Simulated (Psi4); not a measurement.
# One shape, several levels: CH4As (SMILES C[AsH])

Aim: a comparison of 3 runs (UPBE0/cc-pVDZ, UPBE0/def2-SVP, USCS-MP2/pcSseg-2) of CH4As. 

Program for the calculation: Psi4 1.11.

**1. The system as given**

CH4As has 6 atoms, charge 0, and is taken as a doublet. As SMILES, `C[AsH]`. The coordinates come from a PBE0-D4/def2-TZVP relaxation.

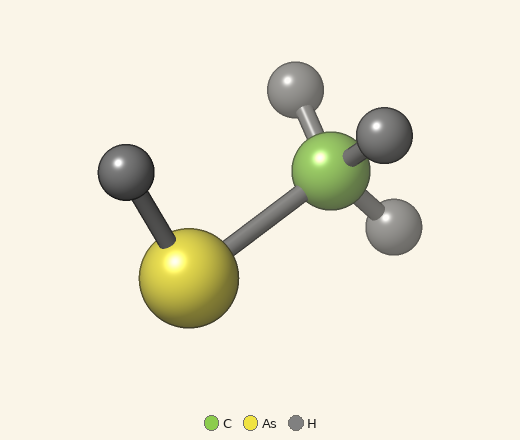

Viewed from a chosen angle; carbon green, arsenic yellow, hydrogen grey.

**2. Energy and gradient at UPBE0/cc-pVDZ (run 1)**

calc.in reads:

```
memory 1.6 GB

molecule system {
  0 2
  C
  As 1 R2
  H 1 R3 2 A3
  H 1 R4 3 A4 2 D4
  H 1 R5 4 A5 3 D5
  H 2 R6 1 A6 4 D6

  R2 = 1.967046
  R3 = 1.091279
  A3 = 110.34999
  R4 = 1.089542
  A4 = 109.19259
  D4 = 119.89907
  R5 = 1.091223
  A5 = 109.20279
  D5 = -118.62912
  R6 = 1.529821
  A6 = 94.15511
  D6 = 179.83154
  symmetry c1
}

set {
  reference uks
  puream true
  e_convergence 1e-09
  d_convergence 1e-08
  scf_type pk
  dft_radial_points 99
  dft_spherical_points 590
  maxiter 200
}

energy_value, wavefunction = gradient('pbe0/cc-pVDZ', return_wfn=True)
print_variables()
```

Run with:

```bash
psi4 calc.in calc.out -n 1
```

calc.out:

```text
Psi4 1.11 release

gradient() will perform analytic gradient computation.

   => Loading Basis Set <=

    Name: CC-PVDZ
    Role: ORBITAL
    Keyword: BASIS

         ---------------------------------------------------------
                                   SCF
                              UKS Reference
                        1 Threads,   1525 MiB Core
         ---------------------------------------------------------

  ==> Geometry <==

    Molecular point group: c1
    Full point group: C1

[... 144 lines left out ...]
   @UKS iter   2: -2275.69670640659888   -2.06043e-01   1.36747e-02 DIIS/ADIIS
[... 7 lines left out ...]
   @UKS iter  10: -2276.00111889497339   -1.56842e-09   1.24408e-07 DIIS
[... 15 lines left out ...]
   @S   Observed:                5.000000000E-01
[... 58 lines left out ...]
    VV10 Nonlocal Energy =                  0.0000000000000000
[... 154 lines left out ...]
  "SCF TOTAL ENERGY"            =>   -2276.001118895069
[... 5 lines left out ...]
  Array Variable Map:
  ----------------------------------------------------------------------------
  "CURRENT DIPOLE"              =>       0.094946565198 ... -0.401920470501 1 by 3
  "CURRENT GRADIENT"            =>      -0.000234703988 ... -0.000105109768 6 by 3
  "DFT TOTAL GRADIENT"          =>      -0.000234703988 ... -0.000105109768 6 by 3
  "SCF DIPOLE"                  =>       0.094946565198 ... -0.401920470501 1 by 3
  "SCF TOTAL ENERGIES"          =>   -2272.476583838044 ... -2276.001118895069 1 by 13
  "SCF TOTAL GRADIENT"          =>      -0.000234703988 ... -0.000105109768 6 by 3

    Psi4 run time: 0:00:42.00
```

It took 44 s on 1 thread of Intel Xeon Platinum 8275CL at 3.00GHz (Skylake/Cascade Lake), shared host; peak memory 1 GiB.

**3. Energy and gradient at UPBE0/def2-SVP (run 2)**

input.inp reads:

```
memory 1.6 GB

molecule mol {
  0 2
  C
  As 1 R2
  H 1 R3 2 A3
  H 1 R4 3 A4 2 D4
  H 1 R5 4 A5 3 D5
  H 2 R6 1 A6 4 D6

  R2 = 1.967046
  R3 = 1.091279
  A3 = 110.34999
  R4 = 1.089542
  A4 = 109.19259
  D4 = 119.89907
  R5 = 1.091223
  A5 = 109.20279
  D5 = -118.62912
  R6 = 1.529821
  A6 = 94.15511
  D6 = 179.83154
  symmetry c1
  no_reorient
  no_com
}

set basis def2-SVP
set reference uks
set puream true
set e_convergence 1e-09
set d_convergence 1e-08
set scf_type pk
set dft_radial_points 99
set dft_spherical_points 590
set maxiter 200

e, wfn = gradient('pbe0', return_wfn=True)
oeprop(wfn, 'WIBERG_LOWDIN_INDICES', 'QUADRUPOLE', 'MULLIKEN_CHARGES')
print_variables()
```

Run with:

```bash
psi4 -n 1 input.inp input.out
```

input.out:

```text
Psi4 1.11 release

gradient() will perform analytic gradient computation.

   => Loading Basis Set <=

    Name: DEF2-SVP
    Role: ORBITAL
    Keyword: BASIS

         ---------------------------------------------------------
                                   SCF
                              UKS Reference
                        1 Threads,   1525 MiB Core
         ---------------------------------------------------------

  ==> Geometry <==

    Molecular point group: c1
    Full point group: C1

[... 142 lines left out ...]
   @UKS iter SAD: -2272.22212471609373   -2.27222e+03   0.00000e+00
[... 9 lines left out ...]
   @UKS iter  10: -2275.72496383308226   -2.20643e-09   1.37465e-07 DIIS
[... 64 lines left out ...]
  @UKS Final Energy: -2275.72496383318958
[... 35 lines left out ...]
 Dipole Z            :          7.6438999           -8.0467229           -0.4028230
[... 250 lines left out ...]
  "SCF DIPOLE"                  =>       0.103101423776 ... -0.402822997465 1 by 3
[... 3 lines left out ...]
    Psi4 run time: 0:00:18.68
```

Wall time 20 s (1 thread of Intel Xeon Platinum 8275CL at 3.00GHz (Skylake/Cascade Lake), shared host); peak memory 0.8 GiB.

**4. A single-point energy at USCS-MP2/pcSseg-2 (density fitting) (run 3)**

calc.in reads:

```
memory 1.6 GB

molecule {
  0 2
  C
  As 1 1.967046
  H 1 1.091279 2 110.34999
  H 1 1.089542 3 109.19259 2 119.89907
  H 1 1.091223 4 109.20279 3 -118.62912
  H 2 1.529821 1 94.15511 4 179.83154
}

set {
  basis pcSseg-2
  reference uhf
  scf_type df
  mp2_type df
}

energy_value, wavefunction = energy('scs-mp2', return_wfn=True)
```

Run with:

```bash
psi4 calc.in calc.out -n 1
```

calc.out:

```text
Psi4 1.11 release

   => Loading Basis Set <=

    Name: PCSSEG-2
    Role: ORBITAL
    Keyword: BASIS

         ---------------------------------------------------------
                                   SCF
                              UHF Reference
                        1 Threads,   1525 MiB Core
         ---------------------------------------------------------

  ==> Geometry <==

    Molecular point group: c1
    Full point group: C1

    Geometry (in Angstrom), charge = 0, multiplicity = 2:

[... 97 lines left out ...]
   @DF-UHF iter   2: -2273.75317172667701   -4.92330e-01   1.74055e-02 DIIS/ADIIS
[... 10 lines left out ...]
   @DF-UHF iter  13: -2274.41839992877567   -3.46972e-10   2.94903e-08 DIIS
[... 64 lines left out ...]
    Nuclear Repulsion Energy =             96.5819631909226359
[... 116 lines left out ...]
  LS_THC_WEIGHTS_TOLERANCE      => (empty)
[... 106 lines left out ...]
	MP2 Total Energy (a.u.)            : -2275.22752906435244
[... 2 lines left out ...]
	total time  =         19 seconds =       0.32 minutes

    Psi4 run time: 0:00:26.88
```

It took 29 s on 1 thread of Intel Xeon Platinum 8275CL at 3.00GHz (Skylake/Cascade Lake), shared host; peak memory 1.3 GiB.

**5. Overview of the runs**

```csv
run,level,task,integrals,integral approximation,energy (Eh),dipole moment (D),HOMO energy (eV),LUMO energy (eV),wall time
1,UPBE0/cc-pVDZ,gradient,pk,none,-2276.001119,1.06,-6.19,-2.48,44 s
2,UPBE0/def2-SVP,gradient,pk,none,-2275.724964,1.07,-6.21,-2.48,20 s
3,USCS-MP2/pcSseg-2 (density fitting),energy,df,program's default,-2275.194498,–,-9.12,1.15,29 s
```

**6. Outcome**

| quantity | value |
| --- | --- |
| run 3: total energy | -2275.19450 Eh |
| run 3: HOMO energy (Hartree–Fock orbitals) (highest over α and β) | -9.12 eV |
| run 3: LUMO energy (Hartree–Fock orbitals) (lowest over α and β) | 1.15 eV |
| run 3: correlation energy | -776.1 mEh |
| run 3: ⟨S²⟩ | 0.766 |

What this shows: All runs together took 92 s, the longest 44 s.
